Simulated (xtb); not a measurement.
# ZnB2HIO (SMILES I[B]1O[BH][Zn]1) at GFN0-xTB

What is the vertical singlet–triplet gap of ZnB2HIO at GFN0-xTB? 

The calculation is run with xtb 6.7.1.

4 further runs of the same task are left out: 4 set aside as unsound or not needed.

### Step 1. The molecule

ZnB2HIO: 6 atoms, total charge 0, spin state singlet. As SMILES, `I[B]1O[BH][Zn]1`. The shape comes from GFN2-xTB, which is rough for such elements, and wasn't checked as a minimum.

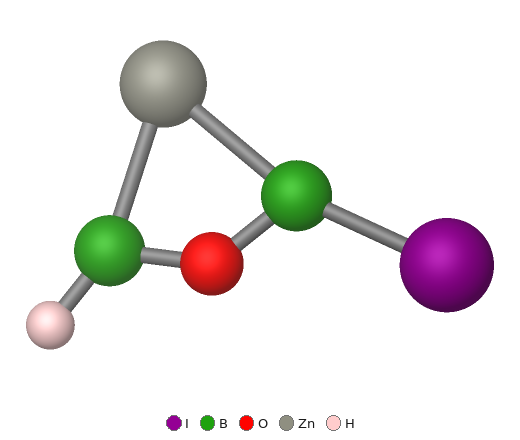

The structure, seen from a chosen angle (iodine purple, boron green, oxygen red, zinc grey, hydrogen pink).

### Step 2. Energy and gradient at GFN0-xTB

input.xyz reads:

```xyz
6

I     -0.141790    -2.911600    -0.799340
B      0.221220    -0.805110    -0.759250
O     -0.188010    -0.151330     0.338410
B     -0.139480     1.113890     0.706600
Zn     0.828740     1.315190    -1.229480
H     -0.580680     1.438960     1.743070
```

The run is started by

```sh
$ xtb --grad --gfn 0 -- input.xyz | tee input.out
```

Output:

```text
* xtb version 6.7.1
[...]
          :  # basis functions                  28          :
[...]
          :  # electrons                        22          :
[...]
 Zeroth order Hamiltonian       ...        0 min,  0.000 sec ( 15.647%)
[...]
         ::                     SUMMARY                     ::
         :::::::::::::::::::::::::::::::::::::::::::::::::::::
         :: total energy             -10.742513923577 Eh    ::
         :: gradient norm              0.119199863515 Eh/a0 ::
         :: HOMO-LUMO gap              1.980455506911 eV    ::
         ::.................................................::
         :: H0 energy                -10.770064119656 Eh    ::
         :: repulsion energy           0.070560122243 Eh    ::
         :: electrostat energy        -0.032283549477 Eh    ::
         :: -> Gsolv                   0.000000000000 Eh    ::
         ::    -> Gsasa                0.000000000000 Eh    ::
         ::    -> Gshift               0.000000000000 Eh    ::
         :: dispersion energy         -0.001641542229 Eh    ::
         :: short-range corr.         -0.009084834458 Eh    ::
         :: add. restraining           0.000000000000 Eh    ::
         :: total charge              -0.000000000000 e     ::
         :::::::::::::::::::::::::::::::::::::::::::::::::::::
[...]
        11        2.0000           -0.3370812              -9.1724 (HOMO)
        12                         -0.2643008              -7.1920 (LUMO)
[...]
     #   Z          covCN         q      C6AA      α(0)
     1  53 I        0.937    -0.095   377.401    33.557
     2   5 B        2.465     0.169    34.656    10.032
     3   8 O        1.887    -0.120    15.965     5.408
     4   5 B        2.585     0.061    35.633     9.859
     5  30 Zn       1.866    -0.156   121.864    21.668
     6   1 H        0.938     0.141     1.451     1.883
[...]
     #   Z sym  total        # sym  WBO       # sym  WBO       # sym  WBO
 ---------------------------------------------------------------------------
     1  53 I    1.146 --     2 B    0.943
     2   5 B    2.885 --     3 O    1.127     1 I    0.943     5 Zn   0.485
                             4 B    0.303
     3   8 O    2.635 --     4 B    1.271     2 B    1.127     5 Zn   0.184
     4   5 B    3.047 --     3 O    1.271     6 H    0.867     5 Zn   0.512
                             2 B    0.303
     5  30 Zn   1.261 --     4 B    0.512     2 B    0.485     3 O    0.184
     6   1 H    0.936 --     4 B    0.867
 ---------------------------------------------------------------------------
[...]
          | TOTAL ENERGY              -10.742513923577 Eh   |
          | GRADIENT NORM               0.119199863515 Eh/α |
          | HOMO-LUMO GAP               1.980455506911 eV   |
           -------------------------------------------------
[...]
```

Standard error:

```text
normal termination of xtb
```

It took 0.025 s on 1 thread of AMD EPYC 9R45 (Zen 5), shared host.

### Step 3. The triplet

coord reads:

```
$coord
     -0.267944267211     -5.502126584460     -1.510533680458  i
      0.418045213290     -1.521437400197     -1.434774560122  b
     -0.355287408691     -0.285972254440      0.639502217835  o
     -0.263578999863      2.104947032959      1.335280479661  b
      1.566091628522      2.485348901847     -2.323380475705  zn
     -1.097326166048      2.719240304291      3.293924916051  h
$end
```

The run is started by

```sh
$ xtb coord -c 0 --uhf 2 --grad --gfn 0 --norestart --json > out.txt
```

Output:

```text
* xtb version 6.7.1
[...]
          :  # basis functions                  28          :
[...]
          :  # electrons                        22          :
[...]
 Zeroth order Hamiltonian       ...        0 min,  0.000 sec ( 17.891%)
[...]
         ::                     SUMMARY                     ::
         :::::::::::::::::::::::::::::::::::::::::::::::::::::
         :: total energy             -10.669854982789 Eh    ::
         :: gradient norm              0.144171691306 Eh/a0 ::
         :: HOMO-LUMO gap              0.140528124727 eV    ::
         ::.................................................::
         :: H0 energy                -10.697405178866 Eh    ::
         :: repulsion energy           0.070560122241 Eh    ::
         :: electrostat energy        -0.032283549477 Eh    ::
         :: -> Gsolv                   0.000000000000 Eh    ::
         ::    -> Gsasa                0.000000000000 Eh    ::
         ::    -> Gshift               0.000000000000 Eh    ::
         :: dispersion energy         -0.001641542229 Eh    ::
         :: short-range corr.         -0.009084834458 Eh    ::
         :: add. restraining           0.000000000000 Eh    ::
         :: total charge              -0.000000000000 e     ::
         :::::::::::::::::::::::::::::::::::::::::::::::::::::
[...]
        12        0.9381           -0.2643008              -7.1920 (HOMO)
        13        0.0619           -0.2591365              -7.0515 (LUMO)
[...]
     #   Z          covCN         q      C6AA      α(0)
     1  53 i        0.937    -0.095   377.401    33.557
     2   5 b        2.465     0.169    34.656    10.032
     3   8 o        1.887    -0.120    15.965     5.408
     4   5 b        2.585     0.061    35.633     9.859
     5  30 zn       1.866    -0.156   121.864    21.668
     6   1 h        0.938     0.141     1.451     1.883
[...]
     #   Z sym  total        # sym  WBO       # sym  WBO       # sym  WBO
 ---------------------------------------------------------------------------
     1  53 i    1.172 --     2 b    1.005
     2   5 b    2.565 --     3 o    1.140     1 i    1.005     5 zn   0.338
     3   8 o    2.529 --     4 b    1.180     2 b    1.140     5 zn   0.127
     4   5 b    2.613 --     3 o    1.180     6 h    0.893     5 zn   0.433
     5  30 zn   0.984 --     4 b    0.433     2 b    0.338     3 o    0.127
     6   1 h    0.941 --     4 b    0.893
 ---------------------------------------------------------------------------
[...]
          | TOTAL ENERGY              -10.669854982789 Eh   |
          | GRADIENT NORM               0.144171691306 Eh/α |
          | HOMO-LUMO GAP               0.140528124727 eV   |
           -------------------------------------------------
[...]
```

Standard error:

```text
normal termination of xtb
```

Wall time 0.025 s (1 thread of AMD EPYC 9R45 (Zen 5), shared host).

### Step 4. Outcome

At GFN0-xTB:

| quantity | value |
| --- | --- |
| singlet: total energy | -10.74251 Eh |
| singlet: dipole moment | 5.63 D |
| singlet: HOMO energy | -9.17 eV |
| singlet: LUMO energy | -7.19 eV |
| singlet: HOMO–LUMO gap | 1.98 eV |
| singlet: dispersion energy | -4.31 kJ/mol |
| singlet: largest force on an atom | 4.232 eV/Å |
| singlet: mean polarisability (D4 model) | 82.4 bohr³ |
| triplet: total energy | -10.66985 Eh |
| triplet: dipole moment | 3.72 D |
| triplet: HOMO energy (partly filled) | -7.19 eV |
| triplet: LUMO energy | -7.05 eV |
| triplet: dispersion energy | -4.31 kJ/mol |
| triplet: largest force on an atom | 5.770 eV/Å |
| triplet: mean polarisability (D4 model) | 82.4 bohr³ |
| vertical energy of the triplet above the singlet | 1.977 eV |

What this shows: The method runs without spin polarisation, so open shells lack the exchange term that lowers high spin: such gaps come out too high and can have the wrong sign. The largest force (singlet) is 4.23 eV/Å: the shape isn't a stationary point for this species at this level. At this shape the triplet lies 1.98 eV (191 kJ/mol) above the singlet.
